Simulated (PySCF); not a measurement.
**C7H13NOSi (SMILES C=NC(=C)O[SiH2]C1CCC1): density, localisation and related maps**

The calculation's input:

```
{"job": {"kind": "nmr", "xc": "PBE0", "basis": "pcSseg-1"}, "charge": 0, "multiplicity": 1}
C      4.292493     0.729465    -0.089755
N      3.386105     1.524291     0.282467
C      2.044839     1.234705     0.123202
C      1.154277     2.120041     0.572535
O      1.728809     0.062552    -0.475588
Si     0.367824    -0.589531    -1.087448
C     -1.029360    -0.787304     0.186749
C     -2.178447     0.243442     0.106853
C     -3.074574    -0.825156    -0.529281
C     -2.044726    -1.896608    -0.154112
H      4.116264    -0.240692    -0.556521
H      5.317399     1.032459     0.067088
H      1.498125     3.021211     1.041532
H      0.098007     1.952038     0.484057
H     -0.107172     0.222524    -2.211801
H      0.910995    -1.880702    -1.495432
H     -0.610898    -0.884330     1.192033
H     -2.002676     1.128280    -0.504438
H     -2.530726     0.562801     1.087194
H     -4.065862    -0.940666    -0.093940
H     -3.174871    -0.700172    -1.605860
H     -2.342204    -2.482489     0.714258
H     -1.758374    -2.579174    -0.951963
```

Launched as:

```sh
OMP_NUM_THREADS=1 python probes_run.py task.json out
```

Geometry: GFN2-xTB.

Theory: PBE0/pcSseg-1, SCF density, gas phase, non-relativistic in PySCF.

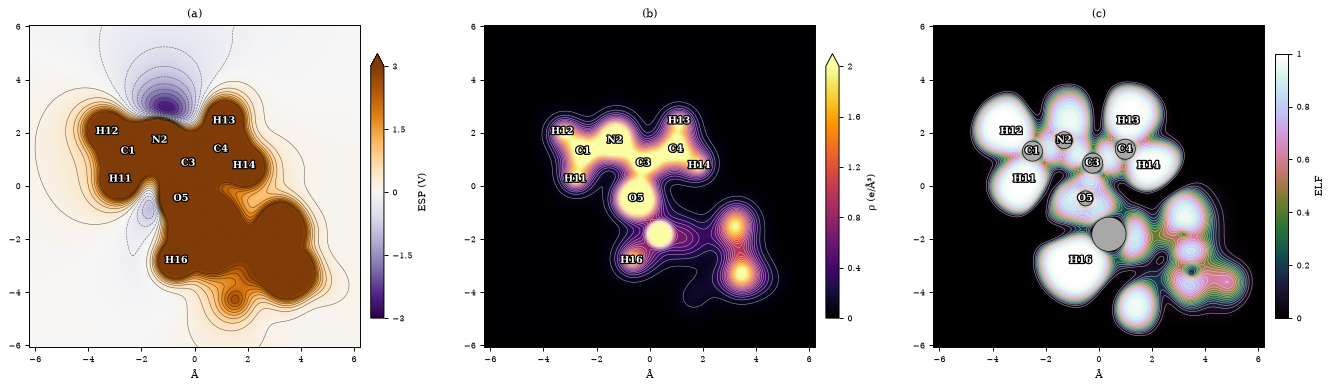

Figure 1. (a) molecular electrostatic potential; (b) total electron density; (c) ELF on the plane of atoms C1, N2 and C3. Grey discs cover the atomic cores in the ELF map.

Q: What does the map show?

A: Atoms in the plane: C, N, O and H.
C–N (1.26 Å): the density is about 2.8 e/Å³ at the midpoint; the ELF peaks at about 0.90 between the atoms; a short, multiple covalent bond.
C–C (1.33 Å): ρ at the midpoint is about 2.3 e/Å³; the ELF peaks at about 0.95 between the atoms; a short, multiple covalent bond.
C–O (1.35 Å): ρ is about 2.3 e/Å³ halfway, with its minimum of 1.9 e/Å³ about 0.5 Å from C; the ELF peaks at about 0.90 between the atoms (a polar covalent bond).
C–H (1.07 Å): the density is about 2.1 e/Å³ at the midpoint; the ELF climbs to about 1 towards the hydrogen, as it does in any bond to H: a covalent bond by its length.
C–N (1.38 Å): ρ is about 2.3 e/Å³ halfway; the ELF peaks at about 0.95 between the atoms: localised, covalent bonding.
The ELF also peaks beside N2, away from the bonds: lone-pair regions.
In this plane, outside the dense part of the molecule, the potential is most negative (−2.6 V) near N2.

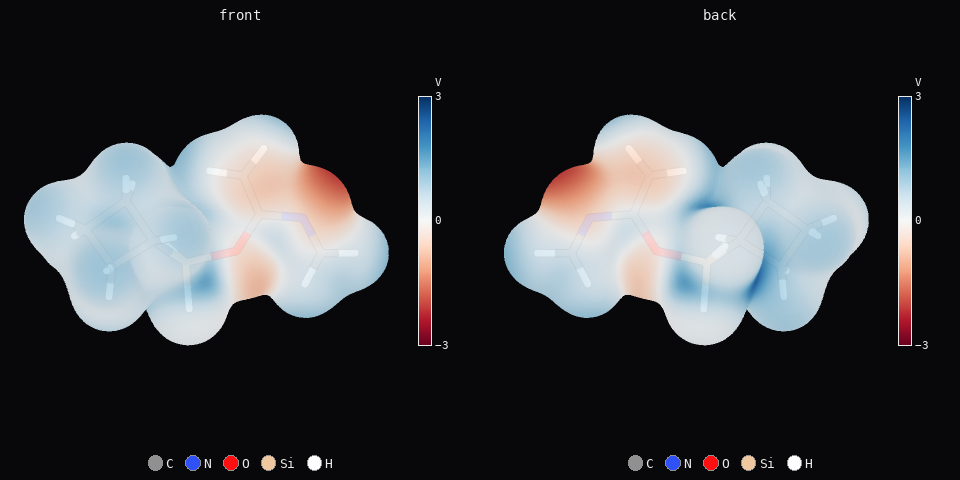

Figure 2. The electrostatic potential painted on the density surface at 0.004 e/bohr³, seen from the front and from behind; the colour scale runs from red (negative) to blue (positive).

Q: Describe the electrostatic potential map.

A: The most negative region (about −2.0 V, or −46 kcal/mol for a unit charge) lies over N2, the most positive (about +2.2 V, or +51 kcal/mol for a unit charge) over Si6. N2 is a likely acceptor of a hydrogen bond.

Q: What dipole moment does the calculation give?

A: Its dipole moment is 1.89 D.

The PBE0/pcSseg-1 NMR shielding run behind this (23 atoms in its input) took 2.1 min on one thread of Arm Neoverse N1, with a peak memory of 1.1 GiB. The host was shared with other jobs.
